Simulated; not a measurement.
**F2GeHNSi: density, localisation and related maps**

Input

```
crystal:
  periodic: [false, false, false]
  atoms:
    - symbol: F
      position_ang: [-1.625654, 1.363114, 0.066381]
    - symbol: F
      position_ang: [2.353093, -1.091594, 0.557589]
    - symbol: Ge
      position_ang: [1.272913, 0.302135, 0.442981]
    - symbol: "N"
      position_ang: [-0.246764, -0.756307, 0.203515]
    - symbol: Si
      position_ang: [-1.895633, -0.264086, -0.013617]
    - symbol: H
      position_ang: [-0.047696, -1.759594, 0.204551]
basis:
  gaussian:
    orbitals: def2-TZVPD
hamiltonian:
  xc: pbe0
output:
  forces: true
  orbitals: {seedname: orbitals}
```

Launched as:

```sh
dft run input.yaml --threads 1 --pin off --max-ram 2610MiB --events-out events.jsonl --progress --plain --runs-dir runs
```

Geometry: PBE0-D3(BJ)/def2-SVP.

The calculation used isolated molecule in a Gaussian basis; Kohn-Sham density functional theory, functional PBE0.

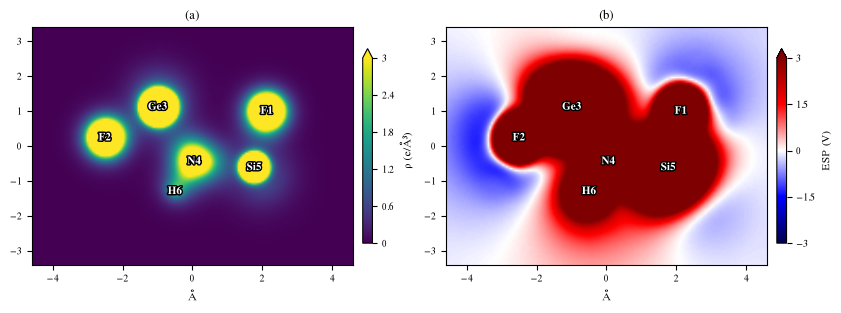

Figure 1. (a) total electron density; (b) electrostatic potential on the molecular plane.

Q: Describe what can be read from this map.

A: The plane passes through F, Ge, N, Si and H nuclei. Si–F (1.65 Å): ρ is about 1 e/Å³ halfway. Si–N (1.73 Å): the density is about 1.1 e/Å³ at the midpoint. Ge–F (1.77 Å): ρ is about 0.9 e/Å³ halfway. Ge–N (1.87 Å): ρ is about 0.9 e/Å³ halfway. N–H (1.02 Å): ρ at the midpoint is about 2.8 e/Å³. In this plane, outside the dense part of the molecule, the potential is most negative (−1.3 V) near F2.

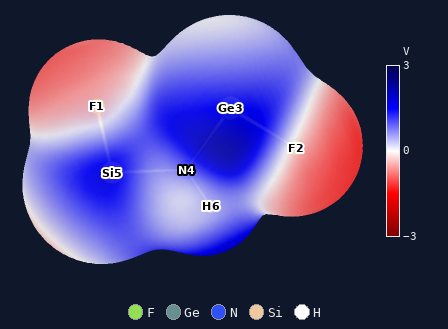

Figure 2. The electrostatic potential painted on the density surface at 0.002 e/bohr³, seen at a tilt; the colour scale runs from red (negative) to blue (positive).

Q: Describe the electrostatic potential map.

A: The most negative region (about −1.2 V, or −28 kcal/mol for a unit charge) lies over F2, the most positive (about +2.1 V, or +48 kcal/mol for a unit charge) over Ge3.

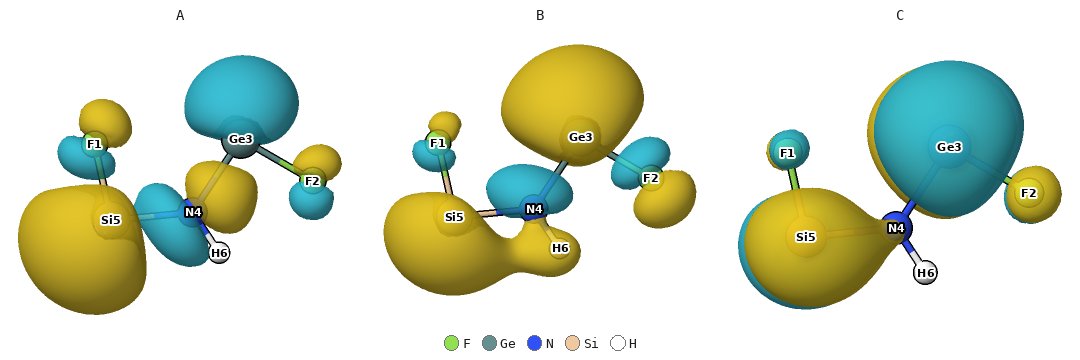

Figure 3. Three frontier orbitals at ±0.08 Å⁻³ᐟ² (yellow and cyan are the two phases), in no order.

Q: Which picture is the HOMO−1, the HOMO and the LUMO?

A: B is the HOMO−1 (−8.60 eV). By Hirshfeld shares it lies mainly on Ge3 (about 55 %), Si5 (about 20 %), F2 (about 10 %) and N4 (about 10 %); it is symmetric in the molecular plane (an in-plane orbital: σ, lone-pair or in-plane π type). A is the HOMO (−7.27 eV). Its weight (Hirshfeld) is mainly on Si5 (about 55 %), Ge3 (about 20 %), N4 (about 15 %) and F1 (about 5 %); it is symmetric in the molecular plane (an in-plane orbital: σ, lone-pair or in-plane π type). C is the LUMO (−2.52 eV). By Hirshfeld shares it lies mainly on Ge3 (about 60 %) and Si5 (about 30 %); it changes sign across the molecular plane (π type).

Q: What is the HOMO–LUMO gap?

A: 4.75 eV between the orbital energies.

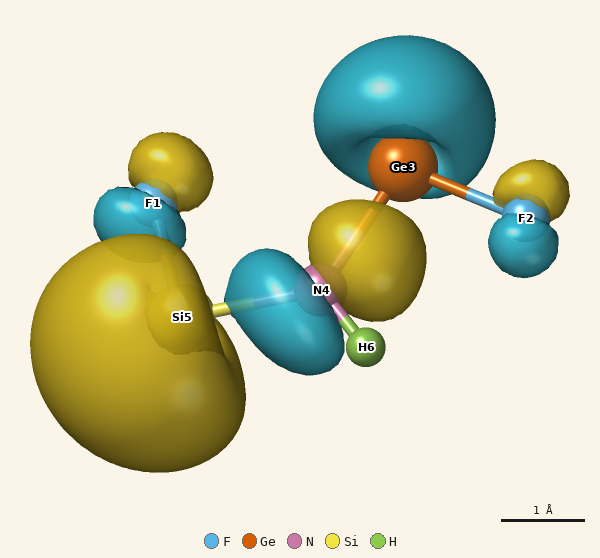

Figure 4. The HOMO at ±0.1 Å⁻³ᐟ² (yellow and cyan are the two phases), seen at an oblique angle.

Q: Describe this orbital and give its energy.

A: Its weight (Hirshfeld) is mainly on Si5 (about 55 %), Ge3 (about 20 %), N4 (about 15 %) and F1 (about 5 %); it is symmetric in the molecular plane (an in-plane orbital: σ, lone-pair or in-plane π type). Its energy is −7.27 eV.

Time and hardware: the run behind this (6 atoms in its input) took 9 s of wall time on one thread of Intel Xeon 6975P-C (Granite Rapids). The host was shared, and the program was a development build.
